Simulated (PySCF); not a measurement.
# Al$_{2}$H$_{5}$NO$_{4}$: what the fields show

```yaml
atoms:
  - { symbol: Al, position_ang: [0.3298, 0.8559, 0.8065] }
  - { symbol: O, position_ang: [-0.8566, 1.8523, 1.5526] }
  - { symbol: O, position_ang: [1.8030, 0.8266, 1.6927] }
  - { symbol: N, position_ang: [0.3269, 0.6264, -1.0481] }
  - { symbol: Al, position_ang: [-0.3384, -0.9780, -1.0329] }
  - { symbol: O, position_ang: [-0.3931, -0.9782, 0.7368] }
  - { symbol: O, position_ang: [-0.8782, -2.3317, -1.8771] }
  - { symbol: H, position_ang: [-1.5021, 2.3367, 1.0391] }
  - { symbol: H, position_ang: [2.6099, 0.4783, 1.3145] }
  - { symbol: H, position_ang: [0.6325, 1.2651, -1.7674] }
  - { symbol: H, position_ang: [-0.7146, -1.5289, 1.4514] }
  - { symbol: H, position_ang: [-0.9036, -2.5073, -2.8171] }
```

Geometry: PBE0-D3(BJ)/def2-SVP.

Level of theory: PySCF, PBE0/pcSseg-1 Al:pcSseg-2, SCF density, gas phase, non-relativistic.

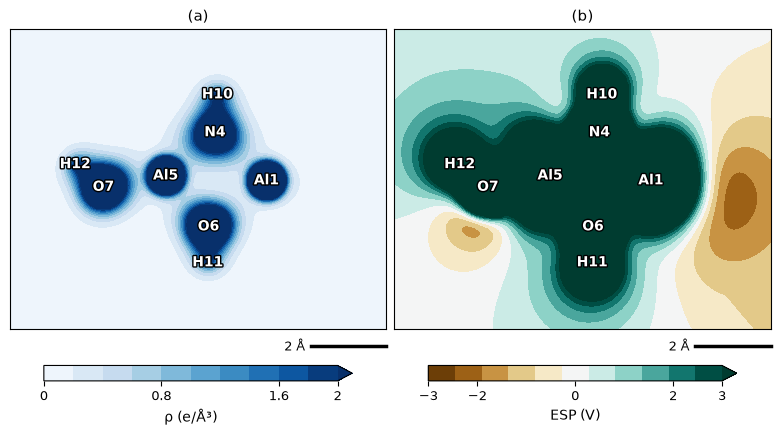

Figure 1. (a) total electron density; (b) molecular electrostatic potential on the plane of atoms N4, Al5 and O7.

Question: What does the map show?

Answer: The section cuts through Al, N, O and H sites. Al–O (1.68 Å): the density is about 0.94 e/Å³ at the midpoint. Al–N (1.74 Å): the density is about 0.92 e/Å³ at the midpoint. O–H (0.96 Å): ρ at the midpoint is about 3.7 e/Å³. Al–O (1.77 Å): ρ at the midpoint is about 0.75 e/Å³. Al–N (1.87 Å): ρ is about 0.73 e/Å³ halfway. In this plane, outside the dense part of the molecule, the potential is most negative (−2.2 V) near O3, which lies off the plane.

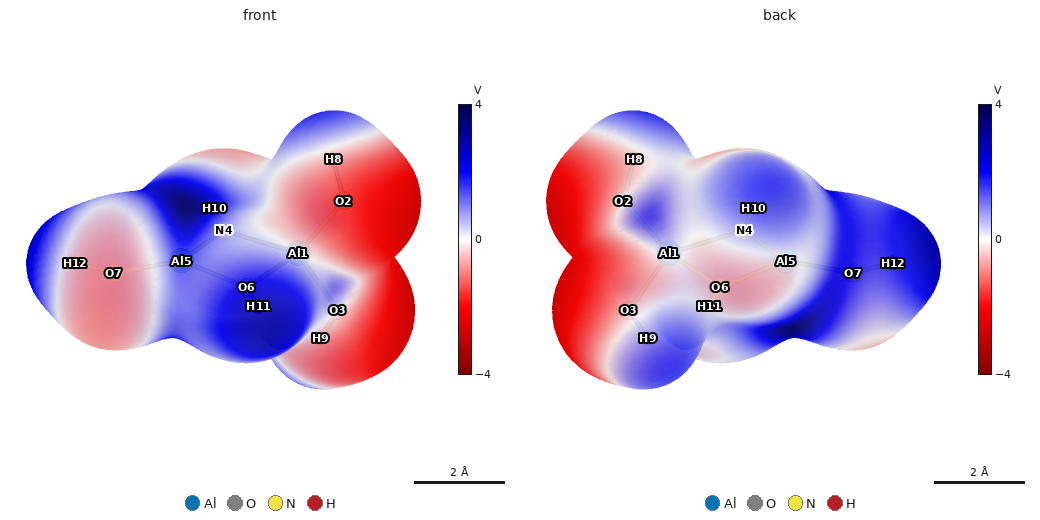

Figure 2. The molecular electrostatic potential painted on the density surface at 0.002 e/bohr³, seen from the front and from behind; the colour scale runs from red (negative) to blue (positive).

Question: Describe the electrostatic potential map.

Answer: The most negative region (about −2.6 V) lies over O2 and O3, the most positive (about +3.5 V) over Al5.

Question: What dipole moment does the calculation give?

Answer: Its dipole moment is 6.16 D.

Run time: the PBE0/pcSseg-1 Al:pcSseg-2 NMR shielding run behind this (12 atoms in its input) took 22 s of wall time on one thread of Intel Xeon 6975P-C, with a peak memory of 1.1 GiB. The host was shared with other jobs.
